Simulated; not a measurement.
## Ge chain started as a strip of triangles: one chain at several levels of theory

Aim: how far do the period, the moment and the conductance of the Ge chain started as a strip of triangles depend on the functional, the datasets and spin-orbit coupling, and at what cost?

Program: an electronic-structure code. Level of theory: DFT PBE, plane waves, PAW; relaxation of a chain's period, in the first sound run; inputs show where later runs differ. Results are calculated unless marked as measured.

### Step 1. The starting structure

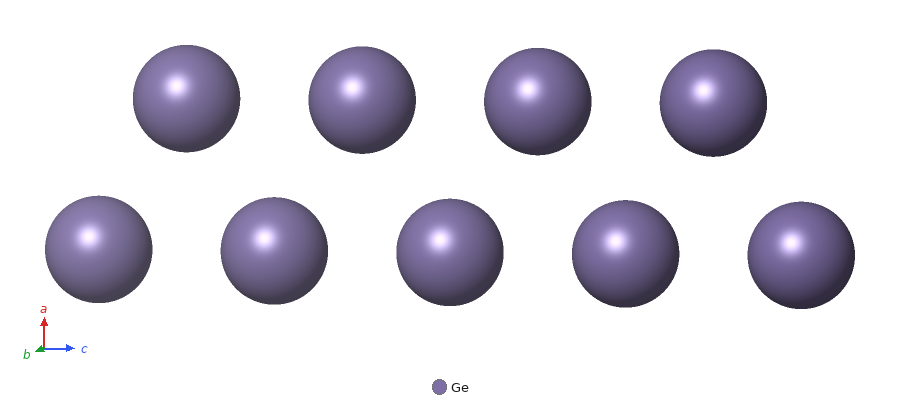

Start, viewed from the side, with the c axis across the page; germanium purple. 1×1×4 cells are drawn. Some periodic images of atoms are drawn too.

The cell holds 2 atoms: 2 Ge. Its edges and angles: a = 9.000 Å, b = 7.500 Å, c = 2.348 Å, α = 90.0°, β = 90.0°, γ = 90.0°. Vacuum lies along a and b. The structure's axis is c.

Structure file:

```cif
data_structure
_symmetry_space_group_name_H-M 'P 1'
_symmetry_Int_Tables_number 1
_cell_length_a 9.0000
_cell_length_b 7.5000
_cell_length_c 2.3484
_cell_angle_alpha 90.000
_cell_angle_beta 90.000
_cell_angle_gamma 90.000
_cell_volume 158.52
loop_
_atom_site_label
_atom_site_type_symbol
_atom_site_fract_x
_atom_site_fract_y
_atom_site_fract_z
_atom_site_occupancy
Ge1 Ge 0.38853 0.50000 0.00000 1
Ge2 Ge 0.61147 0.50000 0.50000 1
```

### Step 2. Relaxation of atoms and period, level PBE, cutoff 420 eV

Band widths follow the bond lengths, so the chain is relaxed first. The atoms and the third cell vector are free; the box across stays fixed as vacuum. Moments are seeded so that a magnetic state can form if it lies lower. A Fermi-Dirac smearing is set since the result may be a metal. The pressure printed is a third of the stress's trace over the whole box, vacuum included; only the stress along the axis is relaxed.

The input, input.yaml:

```yaml
crystal:
  lattice:
    - [9.0, 0.0, 0.0]
    - [0.0, 7.5, 0.0]
    - [0.0, 0.0, 2.3484]
  atoms:
    - { symbol: Ge, position: [0.388533333, 0.5, 0.0], spin: 0.3 }
    - { symbol: Ge, position: [0.611466667, 0.5, 0.5], spin: 0.3 }
magnetization:
  spin_polarized: true
kpoints:
  mp_grid: { grid: [1, 1, 35] }
scf:
  occupations: { method: fermi_dirac, width: 0.05 }
hamiltonian:
  xc: pbe
relax:
  cell: { fix: [a, b, alpha, beta, gamma] }
  max_steps: 60
```

Command:

```console
$ dft run input.yaml --threads 4 --pin off --max-ram 8192MiB --backend cpu --events-out ev --progress --plain --runs-dir out
```

Numbers of over 12 decimals in the logs are rounded to 6 here.

The program printed:

```text
Engine: dft, aarch64-unknown-linux-gnu
Pseudopotentials: kind: paw
Pseudopotential: Ge, paw, valence charge 14, recommended cutoff 420 eV (normal), Ge.paw
Functional definition: PBE
  parameter kappa = 0.804
  parameter beta = 0.066725
  exchange = pbe_x(kappa = kappa, mu = beta*pi^2/3)
  correlation = pbe_c(beta = beta)
Crystal: 2 atoms, lattice volume = 158.517 Å³
Basis set: ecut = 420 eV, 3069 PW (Γ), exchange–correlation on 128×108×32 points (8 copies of the dense FFT grid, shifted against one another)
Bands: 19, of which v1, the nominal top of the filled ones, is band 14 counted from 1 (13 counted from 0)
Symmetry: 8 space group operations
Space group: Pmma (ITA 51), of the structure as read, at distance tolerance 5.4e-5 Å
Magnetic group: BNS 51.289 (UNI 387), of the structure as read, at distance tolerance 5.4e-5 Å
k-points: 18 of 35
Non-local potential: Ge, projectors of the file, l = 0: 2, l = 1: 2, l = 2: 3, l = 3: 1
PAW form: soft (Blöchl's): semilocal exchange-correlation on the pseudo side does not see the compensation charge
PAW one-centre angular grid: Ge, 590 points (default); XC on 64 Gauss nodes
Initial density: superposition of atomic densities (neutral atoms: chi_scale 0, normalization atom)
Starting moments: Σ|m| = 0.6 μB on 2 of 2 sites
Initial wavefunctions: pseudopotential atomic-orbital guess
Functional: x = pbe(κ = 0.804, μ = 0.219515), c = pbe(β = 0.066725)
SCF iter   1: F=—  HF=-8587.492146 eV  |F-HF|=—  |Δ(HF+E_count)|=         —  Δρ=1.78e-2 (↑1.75e-2 ↓1.78e-2)  dr2=1.19e0  dr2_m=3.49e-1  M=0.072 μB ∫|m|=0.072 μB  β_m=0.30  ethr=3.10e-3  ⟨swp⟩=7.0  Hψ=3466  notcnv=0
preconditioner: auto → LDOS  [metal: Δε(μ)=0.076 eV  Ē_g=8.780 eV  σ=0.050 eV  W_gap=0.34  n_scr=20 (ndim 8)  ℏωp=7.8 eV  f_vac=0.616  D(μ)=1.33/eV (n_scr^D=8)]
spin=Collinear: LDOS preconditioning applied to the charge; magnetization (m = ρ↑ − ρ↓) channel mixes plain (no charge-response kernel on spin).
SCF iter   2: F=—  HF=-8587.277630 eV  |F-HF|=—  |Δ(HF+E_count)|=   2.15e-1  Δρ=1.25e-2 (↑1.20e-2 ↓1.25e-2)  dr2=4.78e-1  dr2_m=1.73e-1  M=0.073 μB ∫|m|=0.073 μB  β_m=0.30  ethr=3.10e-3  ⟨swp⟩=2.1  Hψ=1136  notcnv=0  defer=6
SCF iter   3: F=—  HF=-8587.130471 eV  |F-HF|=—  |Δ(HF+E_count)|=   1.47e-1  Δρ=8.33e-3 (↑7.70e-3 ↓8.33e-3)  dr2=3.94e-2  dr2_m=8.65e-2  M=0.072 μB ∫|m|=0.072 μB  β_m=0.30  ethr=1.71e-3  ⟨swp⟩=2.9  Hψ=1077  notcnv=0  defer=6
SCF iter   4: F=—  HF=-8587.136463 eV  |F-HF|=—  |Δ(HF+E_count)|=   5.99e-3  Δρ=5.79e-3 (↑5.37e-3 ↓5.79e-3)  dr2=6.35e-3  dr2_m=4.30e-2  M=0.064 μB ∫|m|=0.064 μB  β_m=0.30  ethr=1.41e-4  ⟨swp⟩=2.6  Hψ=1091  notcnv=0  defer=6
SCF iter   5: F=—  HF=-8587.145411 eV  |F-HF|=—  |Δ(HF+E_count)|=   8.95e-3  Δρ=3.89e-3 (↑3.82e-3 ↓3.89e-3)  dr2=1.50e-3  dr2_m=2.14e-2  M=0.060 μB ∫|m|=0.060 μB  β_m=0.30  ethr=2.27e-5  ⟨swp⟩=2.4  Hψ=1012  notcnv=0  defer=6
SCF iter   6: F=—  HF=-8587.146201 eV  |F-HF|=—  |Δ(HF+E_count)|=   7.90e-4  Δρ=2.75e-3 (↑2.75e-3 ↓2.69e-3)  dr2=1.76e-4  dr2_m=1.07e-2  M=0.055 μB ∫|m|=0.055 μB  β_m=0.30  ethr=5.37e-6  ⟨swp⟩=2.0  Hψ=920  notcnv=0  defer=6
SCF iter   7: F=—  HF=-8587.147098 eV  |F-HF|=—  |Δ(HF+E_count)|=   8.97e-4  Δρ=1.93e-3 (↑1.93e-3 ↓1.90e-3)  dr2=7.14e-5  dr2_m=5.31e-3  M=0.052 μB ∫|m|=0.052 μB  β_m=0.30  ethr=6.28e-7  ⟨swp⟩=2.4  Hψ=1324  notcnv=0  defer=6
Mixer restart at iter 7: flushing history
spin-set hold released at iteration 7 (site moments contracting): the magnetisation degrees of freedom join the quasi-Newton model from the next iteration; the mixer history was flushed
SCF iter   8: F=—  HF=-8587.147370 eV  |F-HF|=—  |Δ(HF+E_count)|=   2.71e-4  Δρ=1.36e-3 (↑1.36e-3 ↓1.34e-3)  dr2=2.16e-5  dr2_m=2.65e-3  M=0.049 μB ∫|m|=0.049 μB  β_m=0.65  ethr=2.55e-7  ⟨swp⟩=2.1  Hψ=780  notcnv=0  defer=6
SCF iter   9: F=—  HF=-8587.147694 eV  |F-HF|=—  |Δ(HF+E_count)|=   3.24e-4  Δρ=5.74e-5 (↑4.22e-5 ↓5.74e-5)  dr2=5.11e-6  dr2_m=3.04e-6  M=0.039 μB ∫|m|=0.039 μB  β_m=0.62  ethr=7.71e-8  ⟨swp⟩=2.0  Hψ=1259  notcnv=0  defer=6
SCF iter  10: F=—  HF=-8587.147691 eV  |F-HF|=—  |Δ(HF+E_count)|=   3.11e-6  Δρ=4.14e-5 (↑3.70e-5 ↓4.14e-5)  dr2=3.46e-7  dr2_m=2.17e-6  M=0.036 μB ∫|m|=0.037 μB  β_m=0.81  ethr=1.83e-8  ⟨swp⟩=2.9  Hψ=1221  notcnv=0  defer=6
SCF iter  11: F=—  HF=-8587.147701 eV  |F-HF|=—  |Δ(HF+E_count)|=   1.03e-5  Δρ=3.42e-5 (↑2.96e-5 ↓3.42e-5)  dr2=2.89e-7  dr2_m=1.45e-6  M=0.032 μB ∫|m|=0.033 μB  β_m=0.91  ethr=3.57e-10  ⟨swp⟩=5.3  Hψ=2441  notcnv=0
SCF iter  12: F=—  HF=-8587.147719 eV  |F-HF|=—  |Δ(HF+E_count)|=   1.84e-5  Δρ=2.21e-5 (↑2.21e-5 ↓2.01e-5)  dr2=3.09e-8  dr2_m=6.35e-7  M=0.023 μB ∫|m|=0.023 μB  β_m=0.95  ethr=3.57e-10  ⟨swp⟩=3.0  Hψ=2892  notcnv=0
SCF iter  13: F=—  HF=-8587.147732 eV  |F-HF|=—  |Δ(HF+E_count)|=   1.30e-5  Δρ=1.35e-5 (↑1.35e-5 ↓1.25e-5)  dr2=1.76e-7  dr2_m=1.95e-7  M=0.013 μB ∫|m|=0.013 μB  β_m=0.85  ethr=1.10e-10  ⟨swp⟩=6.0  Hψ=2657  notcnv=0
SCF iter  14: F=—  HF=-8587.147738 eV  |F-HF|=—  |Δ(HF+E_count)|=   5.57e-6  Δρ=3.92e-6 (↑3.92e-6 ↓1.81e-6)  dr2=3.06e-8  dr2_m=8.00e-9  M=0.002 μB ∫|m|=0.002 μB  β_m=0.93  ethr=1.10e-10  ⟨swp⟩=1.9  Hψ=3034  notcnv=0
SCF iter  15: F=—  HF=-8587.147738 eV  |F-HF|=—  |Δ(HF+E_count)|=   2.34e-7  Δρ=3.60e-7 (↑3.30e-7 ↓3.60e-7)  dr2=1.03e-9  dr2_m=6.32e-11  M=-0.000 μB ∫|m|=0.000 μB  β_m=0.96  ethr=1.09e-10  ⟨swp⟩=5.0  Hψ=2259  notcnv=0
SCF iter  16: F=-8587.147738 eV  HF=-8587.147738 eV  |F-HF|=4.55e-11  |Δ(HF+E_count)|=   1.97e-9  Δρ=1.54e-7 (↑8.52e-8 ↓1.54e-7)  dr2=5.47e-11  dr2_m=1.01e-11  M=-0.000 μB ∫|m|=0.000 μB  ethr=3.68e-12  ⟨swp⟩=3.0  Hψ=1485  notcnv=0
WARN: the starting moments were not kept: the SCF closed with an absolute magnetisation of 8.6e-5 μB, where they sum to 0.6 μB in size (2 sites). That is at most 0.1 of that sum. Measured as dr2_m measures the in/out step, that magnetisation stands 6.0e-10 eV from none, at or under the dr2_threshold of 1.0e-7 eV: it is no larger than a step whose dr2_m would equal this threshold. The system may hold no moment; this S [...]
SCF 1 converged in 16 iterations: F = -8587.147738 eV  dr2 = 5.47e-11
  greatest PAW one-centre occupation: 0.998 electrons in one spin orbital (limit 2), on the Ge atom at site 1 (counted from 0), in its partial waves of l = 2
relax step   1: F+E_penalty+E_count = -8587.14773802 eV  Δ(F+E_penalty+E_count) = +0.000e0 eV  max|allowed force component| = 3.791e0 eV/Å  Δτ_max = 0.0000 Å  P = +6.394 GPa  Ω = 158.517 Å³  fix = [a, b, alpha, beta, gamma]  reactions: a +7.467, b +0.199 GPa  (16 SCF iters, dr2 threshold 1.00e-7 eV, accepted)
Crystal: 2 atoms, lattice volume = 166.249 Å³
[...]
relax step   6: F+E_penalty+E_count = -8588.21025647 eV  Δ(F+E_penalty+E_count) = -2.756e-4 eV  max|allowed force component| = 6.247e-3 eV/Å  Δτ_max = 0.0002 Å  P = -0.020 GPa  Ω = 180.441 Å³  energy of the carried Pulay correction = -1.228e-3 eV  fix = [a, b, alpha, beta, gamma]  reactions: a -0.338, b +0.180 GPa  (7 SCF iters, accepted)
[...]
relax step   7: F+E_penalty+E_count = -8588.21032363 eV  Δ(F+E_penalty+E_count) = -6.716e-5 eV  max|allowed force component| = 4.172e-4 eV/Å  Δτ_max = 0.0000 Å  P = -0.057 GPa  Ω = 180.710 Å³  energy of the carried Pulay correction = -1.242e-3 eV  fix = [a, b, alpha, beta, gamma]  reactions: a -0.351, b +0.179 GPa  (5 SCF iters, dr2 threshold 2.34e-8 eV, accepted)
[...]
relax step   8: F+E_penalty+E_count = -8588.21858531 eV  Δ(F+E_penalty+E_count) = -8.262e-3 eV  max|allowed force component| = 1.392e-4 eV/Å  Δτ_max = 0.0000 Å  P = +0.031 GPa  Ω = 180.710 Å³  fix = [a, b, alpha, beta, gamma]  reactions: a -0.326, b +0.203 GPa  stress off target by 2.17e-1 GPa on what of the cell is left free  SCF on the basis re-selected at this cell (its energy is not comparable with the rows above)  (10 SCF iters)
[...]
relax step   9: F+E_penalty+E_count = -8588.21901632 eV  Δ(F+E_penalty+E_count) = -4.310e-4 eV  max|allowed force component| = 1.700e-3 eV/Å  Δτ_max = 0.0009 Å  P = -0.033 GPa  Ω = 181.327 Å³  energy of the carried Pulay correction = -2.337e-5 eV  fix = [a, b, alpha, beta, gamma]  reactions: a -0.322, b +0.203 GPa  (6 SCF iters, dr2 threshold 1.17e-7 eV, accepted)
iter 1 solved again at ethr=1.92e-7 eV; its pass at ethr=3.10e-3 eV (dr2=5.38e-5 eV) is discarded
SCF iter   1: F=—  HF=-8588.216483 eV  |F-HF|=—  |Δ(HF+E_count)|=         —  Δρ=5.94e-5 (↑5.94e-5 ↓5.94e-5)  dr2=3.81e-6  dr2_m=1.10e-11  M=-0.000 μB ∫|m|=0.000 μB  β_m=0.30  ethr=1.92e-7  ⟨swp⟩=3.1  Hψ=4992  notcnv=0
preconditioner: auto → Resta (q_TF=auto, 1.998 Å⁻¹)  ε∞=1.9  [insulator: Δε(μ)=0.188 eV  Ē_g=8.093 eV  σ=0.050 eV  W_gap=0.73  n_scr=20 (ndim 8)  ℏωp=7.8 eV  f_vac=0.628  D(μ)=0.84/eV (n_scr^D=4)  ε∞_Penn≈1.9  vacuum switching on, ρ_ref=4.7e-3 e/Å³]
spin=Collinear: Resta preconditioning applied to the charge; magnetization (m = ρ↑ − ρ↓) channel mixes plain (no charge-response kernel on spin).
SCF iter   2: F=—  HF=-8588.217383 eV  |F-HF|=—  |Δ(HF+E_count)|=   9.00e-4  Δρ=4.14e-5 (↑4.14e-5 ↓4.14e-5)  dr2=4.73e-7  dr2_m=6.52e-12  M=-0.000 μB ∫|m|=0.000 μB  β_m=0.37  ethr=1.36e-8  ⟨swp⟩=2.7  Hψ=948  notcnv=0
SCF iter   3: F=—  HF=-8588.218306 eV  |F-HF|=—  |Δ(HF+E_count)|=   9.23e-4  Δρ=2.22e-5 (↑2.22e-5 ↓2.22e-5)  dr2=2.82e-7  dr2_m=2.95e-12  M=-0.000 μB ∫|m|=0.000 μB  β_m=0.67  ethr=1.69e-9  ⟨swp⟩=3.6  Hψ=1038  notcnv=0
SCF iter   4: F=—  HF=-8588.218874 eV  |F-HF|=—  |Δ(HF+E_count)|=   5.68e-4  Δρ=7.87e-6 (↑7.87e-6 ↓7.87e-6)  dr2=2.03e-7  dr2_m=8.67e-13  M=-0.000 μB ∫|m|=0.000 μB  β_m=0.69  ethr=1.01e-9  ⟨swp⟩=4.3  Hψ=1476  notcnv=0
SCF iter   5: F=—  HF=-8588.218979 eV  |F-HF|=—  |Δ(HF+E_count)|=   1.04e-4  Δρ=2.16e-6 (↑2.16e-6 ↓2.16e-6)  dr2=4.22e-8  dr2_m=2.15e-13  M=-0.000 μB ∫|m|=0.000 μB  β_m=0.75  ethr=7.25e-10  ⟨swp⟩=3.7  Hψ=1292  notcnv=0
SCF iter   6: F=—  HF=-8588.218984 eV  |F-HF|=—  |Δ(HF+E_count)|=   5.31e-6  Δρ=5.83e-7 (↑5.83e-7 ↓5.80e-7)  dr2=8.90e-9  dr2_m=4.67e-14  M=-0.000 μB ∫|m|=0.000 μB  β_m=0.85  ethr=1.51e-10  ⟨swp⟩=2.8  Hψ=934  notcnv=0
SCF iter   7: F=—  HF=-8588.218986 eV  |F-HF|=—  |Δ(HF+E_count)|=   1.51e-6  Δρ=1.48e-7 (↑1.48e-7 ↓1.48e-7)  dr2=1.03e-9  dr2_m=4.80e-15  M=-0.000 μB ∫|m|=0.000 μB  β_m=0.80  ethr=3.18e-11  ⟨swp⟩=2.7  Hψ=860  notcnv=0
SCF iter   8: F=—  HF=-8588.219037 eV  |F-HF|=—  |Δ(HF+E_count)|=   5.18e-5  Δρ=2.29e-7 (↑2.29e-7 ↓2.29e-7)  dr2=4.75e-10  dr2_m=1.44e-15  M=-0.000 μB ∫|m|=0.000 μB  β_m=0.90  ethr=3.68e-12  ⟨swp⟩=3.9  Hψ=1455  notcnv=0
SCF iter   9: F=—  HF=-8588.219037 eV  |F-HF|=—  |Δ(HF+E_count)|=   1.50e-8  Δρ=1.37e-7 (↑1.37e-7 ↓1.37e-7)  dr2=2.32e-10  dr2_m=1.08e-15  M=-0.000 μB ∫|m|=0.000 μB  β_m=0.95  ethr=1.70e-12  ⟨swp⟩=2.0  Hψ=794  notcnv=0
SCF iter  10: F=-8588.219037 eV  HF=-8588.219037 eV  |F-HF|=3.13e-10  |Δ(HF+E_count)|=   7.57e-9  Δρ=3.46e-8 (↑3.46e-8 ↓3.44e-8)  dr2=1.85e-11  dr2_m=2.50e-17  M=-0.000 μB ∫|m|=0.000 μB  ethr=1.00e-12  ⟨swp⟩=4.0  Hψ=2834  notcnv=0
the starting moments were not kept: the SCF closed with an absolute magnetisation of 1.1e-8 μB, where they sum to 0.6 μB in size (2 sites). That is at most 0.1 of that sum. Measured as dr2_m measures the in/out step, that magnetisation stands 1.5e-17 eV from none, at or under the dr2_threshold of 2.0e-11 eV: it is no larger than a step whose dr2_m would equal this threshold.
SCF 10 converged in 10 iterations: F = -8588.219037 eV  dr2 = 1.85e-11
relax step  10: F+E_penalty+E_count = -8588.21903732 eV  Δ(F+E_penalty+E_count) = -2.100e-5 eV  max|allowed force component| = 1.699e-3 eV/Å  Δτ_max = 0.0000 Å  P = -0.033 GPa  Ω = 181.327 Å³  fix = [a, b, alpha, beta, gamma]  reactions: a -0.322, b +0.203 GPa  stress off target by 1.96e-2 GPa on what of the cell is left free  SCF on the basis re-selected at this cell (its energy is not comparable with the rows above)  (10 SCF iters)
basis re-selected at this cell: Δ(F+E_penalty+E_count) = -2.100e-5 eV, ΔP = -0.000 GPa vs the last step (what re-selecting the basis moved, of the pressure what is left beyond the Pulay correction that the steps carried, after the strain that the cell walked since its last selection, with what the two solves' SCF thresholds leave and, on support functions, any second-order correction that the steps lacked; it is no m [...]
SCF converged after 10 iterations
Magnetization: -0.0000 μB (14.0000 up, 14.0000 down)
Absolute magnetization: 0.0000 μB (∫|ρ↑−ρ↓|, with the PAW one-centre terms)
Spin contamination: 0.0000 ħ² per cell (⟨S²⟩ above its minimum at these occupations)
Per-site moments (μB) at R_I (Å): [(-2.0370797247608117e-9, 1.076748), (-2.0370796847898923e-9, 1.076748)]
Free energy (F): -8588.219037 eV
Harris-Foulkes:  -8588.219037 eV  (|F-HF|=3.13e-10)
Internal energy: -8588.211069 eV  (E = F + TS)
E sigma→0 (E₀):  -8588.215053 eV
Entropy (-TS):   -0.007968 eV (-3.984 meV/atom)
Fermi energy:    -1.191854 eV
--- Per-component energies (eV) ---
  E_band       = -559.221526
  E_kinetic    = 218.291458
  E_local      = -9160.912732  (includes V_loc(G=0)·N_el)
  E_nonlocal   = 829.957940
  E_hartree    = 4145.485438
  E_xc         = -148.936583
  E_vxc        = -125.753135  (∫ρ·V_xc dr)
  E_paw        = -4032.021989  (= ΣΔE_a)
  E_vpaw       = -611.776168  (= ΣTr[D̂ρ^β])
  E_aug_tail   = 0.000607  (compensation charges beyond the density's cutoff)
  E_ewald      = -440.075208
  E_smearing   = -0.007968  (= −TS)
  E_closure    = -0.000000  (closes the sum)
  Σ components = -8588.219037   (vs F -8588.219037, Δ=0.00e0)
--- Forces (eV/Å), atoms counted from 1 ---
  atom   1  Ge    -0.00169861     0.00000000     0.00000000
  atom   2  Ge     0.00169861    -0.00000000    -0.00000000
  max |Σ_I F_I| component: 2.17e-19 eV/Å
--- Stress (GPa, compression-positive) ---
       -0.321906       0.000000       0.000000
        0.000000       0.203157       0.000000
        0.000000       0.000000       0.019589
  P = ⅓ Tr σ = -0.0331 GPa (-0.331 kbar)
--- Relaxed structure (8 steps of the walk, 7 accepted, 2 SCFs on fresh bases) ---
  F+E_penalty+E_count = -8588.21903732 eV   max|allowed force component| = 1.699e-3 eV/Å   (the final SCF, on the basis selected at the relaxed cell)
  cell:  # Å, volume = 181.3274 Å³
    - [9.0, 0, 0]
    - [0, 7.5, 0]
    - [0, 0, 2.686331]
  atoms:
    - { symbol: Ge, position: [0.375655, 0.5, 0] }
    - { symbol: Ge, position: [0.624345, 0.5, 0.5] }
```

It took 21 s on 4 threads of Arm Neoverse V1, shared host; peak memory 0.52 GiB; 79 s of CPU time.

Relaxation path:

```tsv
step	energy less that of the first step (eV)	largest force component (eV/Å)	pressure (GPa)	volume (Å³)
1	0.0000	3.7908	6.39	158.52
2	-0.7962	1.0815	2.50	166.25
3	-1.0073	0.3707	0.97	173.47
4	-1.0622	0.0157	0.02	180.14
5	-1.0620	0.0884	0.01	180.75
6	-1.0625	0.0062	-0.02	180.44
7	-1.0626	0.0004	-0.06	180.71
8*	-1.0708	0.0001	0.03	180.71
9	-1.0713	0.0017	-0.03	181.33
10*	-1.0713	0.0017	-0.03	181.33
```

Relaxation steps marked * repeat the geometry before them on a plane-wave basis chosen anew for their cell, so energy and pressure can jump there. Relaxation step 5 was tried and not accepted.

Forces are held to the 8 operations that the run works with; a distortion that breaks them can't arise in this run.

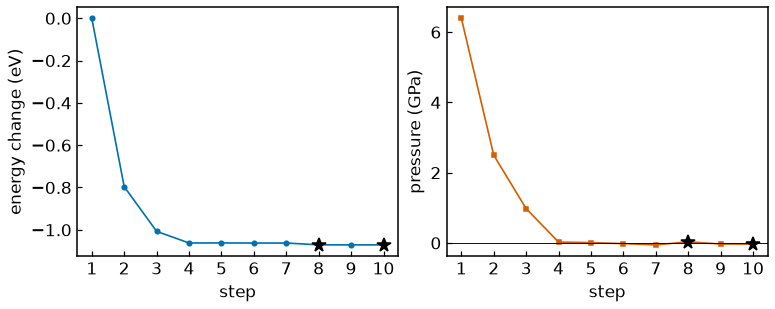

Energy and pressure along the relaxation. Stars mark steps on a basis chosen anew.

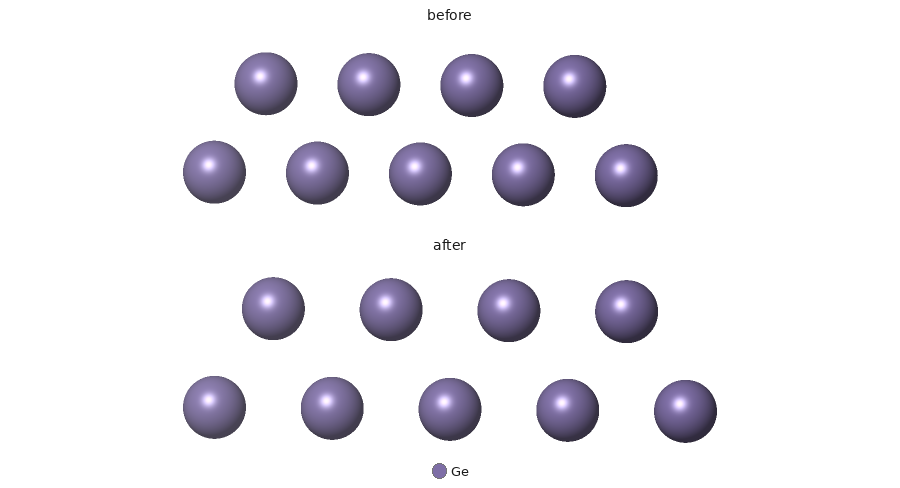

The structure before and after the relaxation, drawn at the same scale.

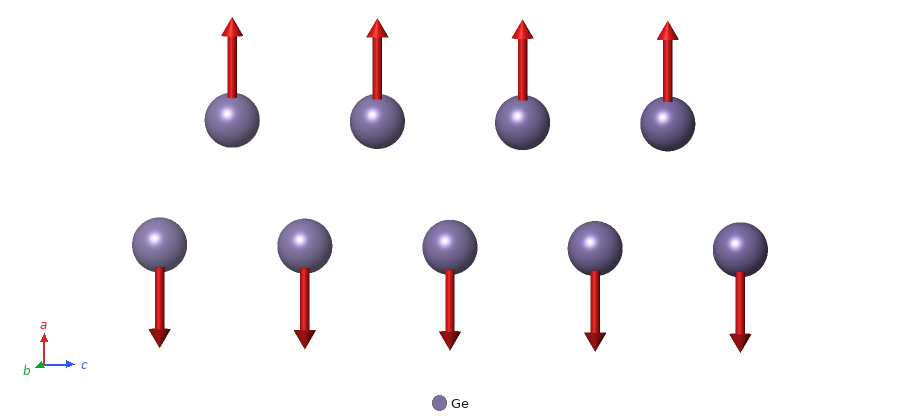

Displacements in the relaxation, exaggerated, measured against the changing cell; the longest in the cell stands for 0.12 Å. 1×1×4 cells are drawn. Some periodic images of atoms are drawn too.

```tsv
cell as run	before	after	change
c (Å)	2.348	2.686	+14.4 %
```

The atoms that moved most (Å, along periodic axes as changes of fractional coordinates times the final cell, across vacuum about the mean position):

```tsv
atom	dx	dy	dz	length
Ge1	-0.116	0.000	0.000	0.116
Ge2	0.116	0.000	0.000	0.116
```

Final coordinates:

```xyz
2
Lattice="9.0000 0.0000 0.0000 0.0000 7.5000 0.0000 0.0000 0.0000 2.6863" Properties=species:S:1:pos:R:3
Ge    3.3809    3.7500    0.0000
Ge    5.6191    3.7500    1.3432
```

Numbers from this step:

```yaml
energy_at_zero_smearing: -8588.2151 eV
cell_length_along_the_wire: 2.686 Å
```

The cell's length comes to 2.686 Å with no moment. That is +14 % against the start, more than a small adjustment.

(Part 1 of 4 ends here.)

[Logs are printed without paths, hosts, clocks, repeated set-up lines and the standing remarks that a program may print on its own settings, such as how far it seeks lower states.]

[Hosts, paths, dates, database ids (printed as entryN), source tags and the programs' standing remarks are cut or masked in the printed files.]
